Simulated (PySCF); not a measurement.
# From one method to the next for NaSb⁺

What do other methods print for NaSb⁺?

The runs use PySCF 2.14.0; method and basis as typed in the scripts.

2 further runs of the same task are left out: 2 for a known fault of the program.

## Step 1: Starting geometry

NaSb⁺: 2 atoms, charge 1, spin multiplicity 2.

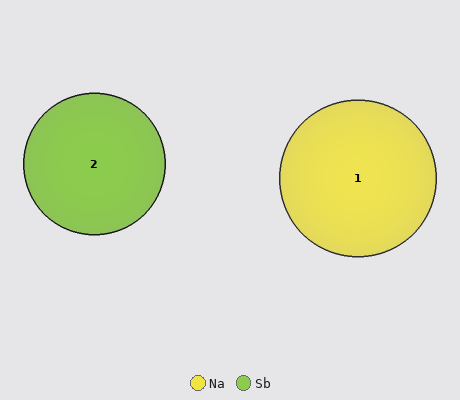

The starting geometry (sodium yellow, antimony green); atoms are numbered from 1 in the order of the file.

## Step 2: Base script

File input.py:

```python
from pyscf import gto, scf
from pyscf.geomopt.geometric_solver import optimize

mol = gto.M(
    atom='Na 0 0 0; Sb 0 0 2.888',
    basis='crenbl',
    ecp={'Na': 'crenbl', 'Sb': 'crenbl'},
    charge=1,
    spin=1,
    verbose=4,
)
mf = scf.UHF(mol)
mf.kernel()
mol_eq = optimize(mf, maxsteps=30)
print('optimised geometry (angstrom)')
print(mol_eq.tostring('raw'))
print('orbital energies (hartree):', [e[max(0, n-3):n+3].round(4) for e, n in zip(mf.mo_energy, mol.nelec)])
```

Started as:

```sh
> OMP_NUM_THREADS=1 python input.py
```

Log:

```text
PySCF version 2.14.0

[INPUT] verbose = 4
[INPUT] num. atoms = 2
[INPUT] num. electrons = 23
[INPUT] charge = 1
[INPUT] spin (= nelec alpha-beta = 2S) = 1
[INPUT] symmetry False subgroup None
[INPUT] Mole.unit = angstrom
[INPUT] Symbol           X                Y                Z      unit          X                Y                Z       unit  Magmom
[INPUT]  1 Na     0.000000000000   0.000000000000   0.000000000000 AA    0.000000000000   0.000000000000   0.000000000000 Bohr   0.0
[INPUT]  2 Sb     0.000000000000   0.000000000000   2.888000000000 AA    0.000000000000   0.000000000000   5.457529047744 Bohr   0.0

nuclear repulsion = 24.7364693470222
number of shells = 20
number of NR pGTOs = 50
number of NR cGTOs = 50
basis = crenbl
ecp = {'Na': 'crenbl', 'Sb': 'crenbl'}

******** <class 'pyscf.scf.uhf.UHF'> ********
method = UHF
initial guess = minao
damping factor = 0
level_shift factor = 0
DIIS = <class 'pyscf.scf.diis.CDIIS'>
diis_start_cycle = 1
diis_space = 8
diis_damp = 0
SCF conv_tol = 1e-09
SCF conv_tol_grad = None
SCF max_cycles = 50
direct_scf = True
direct_scf_tol = 1e-13
number electrons alpha = 12  beta = 11
Set gradient conv threshold to 3.16228e-05
init E= -120.284727672545

[... the frontier-level lines of each cycle are left out ...]

cycle= 1 E= -127.593620063291  delta_E= -7.31  |g|= 0.981  |ddm|= 11.4
cycle= 2 E= -127.803210741247  delta_E= -0.21  |g|= 0.355  |ddm|= 7.76
cycle= 3 E= -127.828993900394  delta_E= -0.0258  |g|= 0.0101  |ddm|= 1.65
cycle= 4 E= -127.82908841335  delta_E= -9.45e-05  |g|= 0.00267  |ddm|= 0.107
cycle= 5 E= -127.829097218974  delta_E= -8.81e-06  |g|= 0.000627  |ddm|= 0.0388
cycle= 6 E= -127.82909784478  delta_E= -6.26e-07  |g|= 0.000274  |ddm|= 0.00312
cycle= 7 E= -127.829098095528  delta_E= -2.51e-07  |g|= 0.000123  |ddm|= 0.00282
cycle= 8 E= -127.829098159795  delta_E= -6.43e-08  |g|= 4.33e-05  |ddm|= 0.0017
cycle= 9 E= -127.829098167369  delta_E= -7.57e-09  |g|= 1.03e-05  |ddm|= 0.000494
cycle= 10 E= -127.829098167722  delta_E= -3.53e-10  |g|= 1.9e-06  |ddm|= 9.82e-05
Extra cycle  E= -127.829098167729  delta_E= -7.3e-12  |g|= 8.69e-07  |ddm|= 2.52e-05
converged SCF energy = -127.829098167729  <S^2> = 0.75673995  2S+1 = 2.0067286
Create scanner for <class 'pyscf.grad.uhf.Gradients'>
Create scanner for <class 'pyscf.scf.uhf.UHF'>
input.py

Current date and time:

#|     Arguments passed to driver run_optimizer():      |#
logIni                    <dir>
maxiter                   30
----------------------------------------------------------
Custom engine selected.
Bonds will be generated from interatomic distances less than 1.20 times sum of covalent radii
Creating artificial bond to isolated atom: 1-2
Creating artificial bond to isolated atom: 2-1
6 internal coordinates being used (instead of 6 Cartesians)
Internal coordinate system (atoms numbered from 1):
Distance 1-2
Translation-X 1-2
Translation-Y 1-2
Translation-Z 1-2
Rotation-A 1-2
Rotation-B 1-2
Rotation-C 1-2
> ===== Optimization Info: ====
> Job type: Energy minimization
> Maximum number of optimization cycles: 30
> Initial / maximum trust radius (Angstrom): 0.100 / 0.300
> Convergence Criteria:
> Will converge when all 5 criteria are reached:
>  |Delta-E| < 1.00e-06
>  RMS-Grad  < 3.00e-04
>  Max-Grad  < 4.50e-04
>  RMS-Disp  < 1.20e-03
>  Max-Disp  < 1.80e-03
> === End Optimization Info ===

Geometry optimization cycle 1
Cartesian coordinates (Angstrom)
 Atom        New coordinates             dX        dY        dZ
  Na   0.000000   0.000000   0.000000    0.000000  0.000000  0.000000
  Sb   0.000000   0.000000   2.888000    0.000000  0.000000  0.000000

WARN: Mole.unit (angstrom) is changed to Bohr

New geometry
   1 Na     0.000000000000   0.000000000000   0.000000000000 AA    0.000000000000   0.000000000000   0.000000000000 Bohr
   2 Sb     0.000000000000   0.000000000000   2.888000000000 AA    0.000000000000   0.000000000000   5.457529047744 Bohr

******** <class 'pyscf.scf.hf.UHF_Scanner'> ********
method = UHF_Scanner
initial guess = minao
damping factor = 0
level_shift factor = 0
DIIS = <class 'pyscf.scf.diis.CDIIS'>
diis_start_cycle = 1
diis_space = 8
diis_damp = 0
SCF conv_tol = 1e-09
SCF conv_tol_grad = None
SCF max_cycles = 50
direct_scf = True
direct_scf_tol = 1e-13
number electrons alpha = 12  beta = 11
Set gradient conv threshold to 3.16228e-05
init E= -127.829098167729
cycle= 1 E= -127.829098167731  delta_E= -1.88e-12  |g|= 4.68e-07  |ddm|= 9.85e-06
Extra cycle  E= -127.829098167732  delta_E= -5.4e-13  |g|= 2.75e-07  |ddm|= 3.82e-06
converged SCF energy = -127.829098167732  <S^2> = 0.75674013  2S+1 = 2.0067288

******** <class 'pyscf.grad.rhf.Gradients_Scanner'> for <class 'pyscf.scf.hf.UHF_Scanner'> ********
unit = Eh/Bohr
--------------- UHF_Scanner gradients ---------------
         x                y                z
0 Na    -0.0000000000    -0.0000000000     0.0181628758
1 Sb     0.0000000000     0.0000000000    -0.0181628758
----------------------------------------------
cycle 1: E = -127.829098168  dE = -127.829  norm(grad) = 0.0256862
Step    0 : Gradient = 1.816e-02/1.816e-02 (rms/max) Energy = -127.8290981677
Hessian Eigenvalues: 5.00000e-02 5.00000e-02 5.00000e-02 ... 5.00000e-02 5.00000e-02 1.00000e-01

Geometry optimization cycle 2
Cartesian coordinates (Angstrom)
 Atom        New coordinates             dX        dY        dZ
  Na   0.000000   0.000000  -0.048057    0.000000  0.000000 -0.048057
  Sb  -0.000000  -0.000000   2.936057   -0.000000 -0.000000  0.048057
New geometry
   1 Na     0.000000000000   0.000000000000  -0.048056899756 AA    0.000000000000   0.000000000000  -0.090814378935 Bohr
   2 Sb    -0.000000000000  -0.000000000000   2.936056899753 AA   -0.000000000000  -0.000000000000   5.548343426673 Bohr

******** <class 'pyscf.scf.hf.UHF_Scanner'> ********
method = UHF_Scanner
initial guess = minao
damping factor = 0
level_shift factor = 0
DIIS = <class 'pyscf.scf.diis.CDIIS'>
diis_start_cycle = 1
diis_space = 8
diis_damp = 0
SCF conv_tol = 1e-09
SCF conv_tol_grad = None
SCF max_cycles = 50
direct_scf = True
direct_scf_tol = 1e-13
number electrons alpha = 12  beta = 11
Set gradient conv threshold to 3.16228e-05
init E= -127.828425583566
cycle= 1 E= -127.831743791556  delta_E= -0.00332  |g|= 0.00264  |ddm|= 0.0479
cycle= 2 E= -127.831748530176  delta_E= -4.74e-06  |g|= 0.000847  |ddm|= 0.00534
cycle= 3 E= -127.831748953228  delta_E= -4.23e-07  |g|= 0.000248  |ddm|= 0.00581
cycle= 4 E= -127.831749053251  delta_E= -1e-07  |g|= 6.5e-05  |ddm|= 0.00377
cycle= 5 E= -127.831749065758  delta_E= -1.25e-08  |g|= 2.85e-05  |ddm|= 0.00109
cycle= 6 E= -127.831749068676  delta_E= -2.92e-09  |g|= 1.29e-05  |ddm|= 0.000374
cycle= 7 E= -127.831749069425  delta_E= -7.49e-10  |g|= 4.43e-06  |ddm|= 0.000179
Extra cycle  E= -127.831749069481  delta_E= -5.52e-11  |g|= 2.73e-06  |ddm|= 3.23e-05
converged SCF energy = -127.831749069481  <S^2> = 0.75685703  2S+1 = 2.0068453

******** <class 'pyscf.grad.rhf.Gradients_Scanner'> for <class 'pyscf.scf.hf.UHF_Scanner'> ********
unit = Eh/Bohr
--------------- UHF_Scanner gradients ---------------
         x                y                z
0 Na    -0.0000000000    -0.0000000000     0.0113365597
1 Sb     0.0000000000     0.0000000000    -0.0113365597
----------------------------------------------
cycle 2: E = -127.831749069  dE = -0.0026509  norm(grad) = 0.0160323
Step    1 : Displace = 4.806e-02/4.806e-02 (rms/max) Trust = 1.000e-01 (=) Grad = 1.134e-02/1.134e-02 (rms/max) E (change) = -127.8317490695 (-2.651e-03) Quality = 1.607
Hessian Eigenvalues: 3.75839e-02 5.00000e-02 5.00000e-02 ... 5.00000e-02 5.00000e-02 5.00000e-02

Geometry optimization cycle 3
Cartesian coordinates (Angstrom)
 Atom        New coordinates             dX        dY        dZ
  Na   0.000000   0.000000  -0.127866    0.000000  0.000000 -0.079809
  Sb  -0.000000  -0.000000   3.015866   -0.000000 -0.000000  0.079809
New geometry
   1 Na     0.000000000000   0.000000000000  -0.127865672245 AA    0.000000000000   0.000000000000  -0.241631101277 Bohr
   2 Sb    -0.000000000000  -0.000000000000   3.015865672234 AA   -0.000000000000  -0.000000000000   5.699160149000 Bohr

******** <class 'pyscf.scf.hf.UHF_Scanner'> ********
method = UHF_Scanner
initial guess = minao
damping factor = 0
level_shift factor = 0
DIIS = <class 'pyscf.scf.diis.CDIIS'>
diis_start_cycle = 1
diis_space = 8
diis_damp = 0
SCF conv_tol = 1e-09
SCF conv_tol_grad = None
SCF max_cycles = 50
direct_scf = True
direct_scf_tol = 1e-13
number electrons alpha = 12  beta = 11
Set gradient conv threshold to 3.16228e-05
init E= -127.827978968714
cycle= 1 E= -127.833874214357  delta_E= -0.0059  |g|= 0.00374  |ddm|= 0.0634
cycle= 2 E= -127.833884955833  delta_E= -1.07e-05  |g|= 0.0012  |ddm|= 0.0107
cycle= 3 E= -127.833885809985  delta_E= -8.54e-07  |g|= 0.000347  |ddm|= 0.00884
cycle= 4 E= -127.833886006269  delta_E= -1.96e-07  |g|= 9.78e-05  |ddm|= 0.00494
cycle= 5 E= -127.833886035067  delta_E= -2.88e-08  |g|= 4.73e-05  |ddm|= 0.00156
cycle= 6 E= -127.833886043866  delta_E= -8.8e-09  |g|= 2.24e-05  |ddm|= 0.000618
cycle= 7 E= -127.833886046362  delta_E= -2.5e-09  |g|= 7.33e-06  |ddm|= 0.000312
cycle= 8 E= -127.833886046621  delta_E= -2.58e-10  |g|= 1.3e-06  |ddm|= 0.000128
Extra cycle  E= -127.833886046624  delta_E= -3.58e-12  |g|= 6.4e-07  |ddm|= 1.26e-05
converged SCF energy = -127.833886046624  <S^2> = 0.75708043  2S+1 = 2.0070679

******** <class 'pyscf.grad.rhf.Gradients_Scanner'> for <class 'pyscf.scf.hf.UHF_Scanner'> ********
unit = Eh/Bohr
--------------- UHF_Scanner gradients ---------------
         x                y                z
0 Na     0.0000000000    -0.0000000000     0.0034427615
1 Sb    -0.0000000000     0.0000000000    -0.0034427615
----------------------------------------------
cycle 3: E = -127.833886047  dE = -0.00213698  norm(grad) = 0.0048688
Step    2 : Displace = 7.981e-02/7.981e-02 (rms/max) Trust = 1.414e-01 (+) Grad = 3.443e-03/3.443e-03 (rms/max) E (change) = -127.8338860466 (-2.137e-03) Quality = 1.250
Hessian Eigenvalues: 2.61702e-02 5.00000e-02 5.00000e-02 ... 5.00000e-02 5.00000e-02 5.00000e-02

Geometry optimization cycle 4
Cartesian coordinates (Angstrom)
 Atom        New coordinates             dX        dY        dZ
  Na  -0.000000   0.000000  -0.162673   -0.000000  0.000000 -0.034807
  Sb   0.000000  -0.000000   3.050673    0.000000 -0.000000  0.034807
New geometry
   1 Na    -0.000000000000   0.000000000000  -0.162673070355 AA   -0.000000000000   0.000000000000  -0.307407550812 Bohr
   2 Sb     0.000000000000  -0.000000000000   3.050673070341 AA    0.000000000000  -0.000000000000   5.764936598530 Bohr

******** <class 'pyscf.scf.hf.UHF_Scanner'> ********
method = UHF_Scanner
initial guess = minao
damping factor = 0
level_shift factor = 0
DIIS = <class 'pyscf.scf.diis.CDIIS'>
diis_start_cycle = 1
diis_space = 8
diis_damp = 0
SCF conv_tol = 1e-09
SCF conv_tol_grad = None
SCF max_cycles = 50
direct_scf = True
direct_scf_tol = 1e-13
number electrons alpha = 12  beta = 11
Set gradient conv threshold to 3.16228e-05
init E= -127.830980731087
cycle= 1 E= -127.834171188829  delta_E= -0.00319  |g|= 0.00143  |ddm|= 0.0231
cycle= 2 E= -127.83417296002  delta_E= -1.77e-06  |g|= 0.000449  |ddm|= 0.00809
cycle= 3 E= -127.83417308186  delta_E= -1.22e-07  |g|= 0.000128  |ddm|= 0.00347
cycle= 4 E= -127.8341731069  delta_E= -2.5e-08  |g|= 3.76e-05  |ddm|= 0.00155
cycle= 5 E= -127.834173111091  delta_E= -4.19e-09  |g|= 1.9e-05  |ddm|= 0.000576
cycle= 6 E= -127.834173112573  delta_E= -1.48e-09  |g|= 9.48e-06  |ddm|= 0.000236
cycle= 7 E= -127.83417311305  delta_E= -4.77e-10  |g|= 2.83e-06  |ddm|= 0.000134
Extra cycle  E= -127.834173113072  delta_E= -2.23e-11  |g|= 1.72e-06  |ddm|= 2.76e-05
converged SCF energy = -127.834173113072  <S^2> = 0.75718287  2S+1 = 2.00717

******** <class 'pyscf.grad.rhf.Gradients_Scanner'> for <class 'pyscf.scf.hf.UHF_Scanner'> ********
unit = Eh/Bohr
--------------- UHF_Scanner gradients ---------------
         x                y                z
0 Na     0.0000000000    -0.0000000000     0.0010064250
1 Sb    -0.0000000000     0.0000000000    -0.0010064250
----------------------------------------------
cycle 4: E = -127.834173113  dE = -0.000287066  norm(grad) = 0.0014233
Step    3 : Displace = 3.481e-02/3.481e-02 (rms/max) Trust = 2.000e-01 (+) Grad = 1.006e-03/1.006e-03 (rms/max) E (change) = -127.8341731131 (-2.871e-04) Quality = 1.268
Hessian Eigenvalues: 1.85198e-02 5.00000e-02 5.00000e-02 ... 5.00000e-02 5.00000e-02 5.00000e-02

Geometry optimization cycle 5
Cartesian coordinates (Angstrom)
 Atom        New coordinates             dX        dY        dZ
  Na  -0.000000   0.000000  -0.177052   -0.000000  0.000000 -0.014379
  Sb   0.000000  -0.000000   3.065052    0.000000 -0.000000  0.014379
New geometry
   1 Na    -0.000000000000   0.000000000000  -0.177051640774 AA   -0.000000000000   0.000000000000  -0.334579110969 Bohr
   2 Sb     0.000000000000  -0.000000000000   3.065051640760 AA    0.000000000000  -0.000000000000   5.792108158684 Bohr

******** <class 'pyscf.scf.hf.UHF_Scanner'> ********
method = UHF_Scanner
initial guess = minao
damping factor = 0
level_shift factor = 0
DIIS = <class 'pyscf.scf.diis.CDIIS'>
diis_start_cycle = 1
diis_space = 8
diis_damp = 0
SCF conv_tol = 1e-09
SCF conv_tol_grad = None
SCF max_cycles = 50
direct_scf = True
direct_scf_tol = 1e-13
number electrons alpha = 12  beta = 11
Set gradient conv threshold to 3.16228e-05
init E= -127.832814129231
cycle= 1 E= -127.834203624956  delta_E= -0.00139  |g|= 0.000567  |ddm|= 0.00891
cycle= 2 E= -127.834203910438  delta_E= -2.85e-07  |g|= 0.000176  |ddm|= 0.00392
cycle= 3 E= -127.834203928976  delta_E= -1.85e-08  |g|= 4.98e-05  |ddm|= 0.00135
cycle= 4 E= -127.834203932636  delta_E= -3.66e-09  |g|= 1.48e-05  |ddm|= 0.00055
cycle= 5 E= -127.834203933284  delta_E= -6.48e-10  |g|= 7.61e-06  |ddm|= 0.000221
Extra cycle  E= -127.834203933465  delta_E= -1.81e-10  |g|= 4.98e-06  |ddm|= 5.51e-05
converged SCF energy = -127.834203933465  <S^2> = 0.75722347  2S+1 = 2.0072105

******** <class 'pyscf.grad.rhf.Gradients_Scanner'> for <class 'pyscf.scf.hf.UHF_Scanner'> ********
unit = Eh/Bohr
--------------- UHF_Scanner gradients ---------------
         x                y                z
0 Na     0.0000000000    -0.0000000000     0.0001404728
1 Sb    -0.0000000000     0.0000000000    -0.0001404728
----------------------------------------------
cycle 5: E = -127.834203933  dE = -3.08204e-05  norm(grad) = 0.000198658
Step    4 : Displace = 1.438e-02/1.438e-02 (rms/max) Trust = 2.828e-01 (+) Grad = 1.405e-04/1.405e-04 (rms/max) E (change) = -127.8342039335 (-3.082e-05) Quality = 1.127
Hessian Eigenvalues: 1.59349e-02 5.00000e-02 5.00000e-02 ... 5.00000e-02 5.00000e-02 5.00000e-02

Geometry optimization cycle 6
Cartesian coordinates (Angstrom)
 Atom        New coordinates             dX        dY        dZ
  Na  -0.000000   0.000000  -0.179384   -0.000000  0.000000 -0.002332
  Sb   0.000000  -0.000000   3.067384    0.000000 -0.000000  0.002332
New geometry
   1 Na    -0.000000000000   0.000000000000  -0.179384099200 AA   -0.000000000000   0.000000000000  -0.338986818591 Bohr
   2 Sb     0.000000000000  -0.000000000000   3.067384099186 AA    0.000000000000  -0.000000000000   5.796515866307 Bohr

******** <class 'pyscf.scf.hf.UHF_Scanner'> ********
method = UHF_Scanner
initial guess = minao
damping factor = 0
level_shift factor = 0
DIIS = <class 'pyscf.scf.diis.CDIIS'>
diis_start_cycle = 1
diis_space = 8
diis_damp = 0
SCF conv_tol = 1e-09
SCF conv_tol_grad = None
SCF max_cycles = 50
direct_scf = True
direct_scf_tol = 1e-13
number electrons alpha = 12  beta = 11
Set gradient conv threshold to 3.16228e-05
init E= -127.833974117688
cycle= 1 E= -127.83420457491  delta_E= -0.00023  |g|= 9.11e-05  |ddm|= 0.00141
cycle= 2 E= -127.834204582476  delta_E= -7.57e-09  |g|= 2.85e-05  |ddm|= 0.00066
cycle= 3 E= -127.834204583017  delta_E= -5.4e-10  |g|= 8.56e-06  |ddm|= 0.000217
Extra cycle  E= -127.834204583138  delta_E= -1.21e-10  |g|= 3.79e-06  |ddm|= 7.21e-05
converged SCF energy = -127.834204583138  <S^2> = 0.7572319  2S+1 = 2.0072189

******** <class 'pyscf.grad.rhf.Gradients_Scanner'> for <class 'pyscf.scf.hf.UHF_Scanner'> ********
unit = Eh/Bohr
--------------- UHF_Scanner gradients ---------------
         x                y                z
0 Na     0.0000000000    -0.0000000000     0.0000069848
1 Sb    -0.0000000000     0.0000000000    -0.0000069848
----------------------------------------------
cycle 6: E = -127.834204583  dE = -6.49673e-07  norm(grad) = 9.87806e-06
Step    5 : Displace = 2.332e-03/2.332e-03 (rms/max) Trust = 3.000e-01 (+) Grad = 6.985e-06/6.985e-06 (rms/max) E (change) = -127.8342045831 (-6.497e-07) Quality = 1.049
Hessian Eigenvalues: 1.51426e-02 5.00000e-02 5.00000e-02 ... 5.00000e-02 5.00000e-02 5.00000e-02

Geometry optimization cycle 7
Cartesian coordinates (Angstrom)
 Atom        New coordinates             dX        dY        dZ
  Na  -0.000000   0.000000  -0.179506   -0.000000  0.000000 -0.000122
  Sb   0.000000  -0.000000   3.067506    0.000000 -0.000000  0.000122
New geometry
   1 Na    -0.000000000000   0.000000000000  -0.179506146584 AA   -0.000000000000   0.000000000000  -0.339217454720 Bohr
   2 Sb     0.000000000000  -0.000000000000   3.067506146571 AA    0.000000000000  -0.000000000000   5.796746502440 Bohr

******** <class 'pyscf.scf.hf.UHF_Scanner'> ********
method = UHF_Scanner
initial guess = minao
damping factor = 0
level_shift factor = 0
DIIS = <class 'pyscf.scf.diis.CDIIS'>
diis_start_cycle = 1
diis_space = 8
diis_damp = 0
SCF conv_tol = 1e-09
SCF conv_tol_grad = None
SCF max_cycles = 50
direct_scf = True
direct_scf_tol = 1e-13
number electrons alpha = 12  beta = 11
Set gradient conv threshold to 3.16228e-05
init E= -127.834192480938
cycle= 1 E= -127.834204584837  delta_E= -1.21e-05  |g|= 5.69e-06  |ddm|= 8.38e-05
cycle= 2 E= -127.83420458488  delta_E= -4.37e-11  |g|= 2.3e-06  |ddm|= 2.72e-05
Extra cycle  E= -127.834204584891  delta_E= -1.03e-11  |g|= 1.19e-06  |ddm|= 1.99e-05
converged SCF energy = -127.834204584891  <S^2> = 0.7572336  2S+1 = 2.0072206

******** <class 'pyscf.grad.rhf.Gradients_Scanner'> for <class 'pyscf.scf.hf.UHF_Scanner'> ********
unit = Eh/Bohr
--------------- UHF_Scanner gradients ---------------
         x                y                z
0 Na     0.0000000000    -0.0000000000     0.0000001867
1 Sb    -0.0000000000     0.0000000000    -0.0000001867
----------------------------------------------
cycle 7: E = -127.834204585  dE = -1.75248e-09  norm(grad) = 2.63965e-07
Step    6 : Displace = 1.220e-04/1.220e-04 (rms/max) Trust = 3.000e-01 (=) Grad = 1.867e-07/1.867e-07 (rms/max) E (change) = -127.8342045849 (-1.752e-09) Quality = 1.088
Hessian Eigenvalues: 1.51426e-02 5.00000e-02 5.00000e-02 ... 5.00000e-02 5.00000e-02 5.00000e-02
Converged! =D

    #| If this code has benefited your research, please support us by citing: |#
    #| Wang, L.-P.; Song, C.C. (2016) "Geometry optimization made simple with |#
    #| translation and rotation coordinates", J. Chem, Phys. 144, 214108.     |#
    #|                                     |#
optimised geometry (angstrom)
Na         -0.00000000        0.00000000       -0.17950615
Sb          0.00000000       -0.00000000        3.06750615
orbital energies (hartree): [array([-0.8556, -0.5018, -0.4731, -0.2155, -0.1378, -0.0036]), array([-1.7335, -0.7745, -0.453 , -0.1983, -0.1534, -0.1365])]
```

Wall time 5 s (1 thread of Arm Neoverse V1, shared host); peak memory 0.14 GiB.

Base result: at the starting geometry E(SCF) = -127.829098 Eh, 10 cycles, ⟨S²⟩ = 0.757, optimised bond 3.247 Å in 7 steps; the optimisation lowers the energy by 0.139 eV.

Step by step:

| step | energy from step 1 (hartree) |
| --- | --- |
| 1 | 0.000000 |
| 2 | -0.002651 |
| 3 | -0.004788 |
| 4 | -0.005075 |
| 5 | -0.005106 |
| 6 | -0.005106 |
| 7 | -0.005106 |

The bond:

| bond | before (Å) | after (Å) | change (Å) |
| --- | --- | --- | --- |
| Na1–Sb2 | 2.888 | 3.247 | +0.359 |

(Part 1 of 4 ends here.)
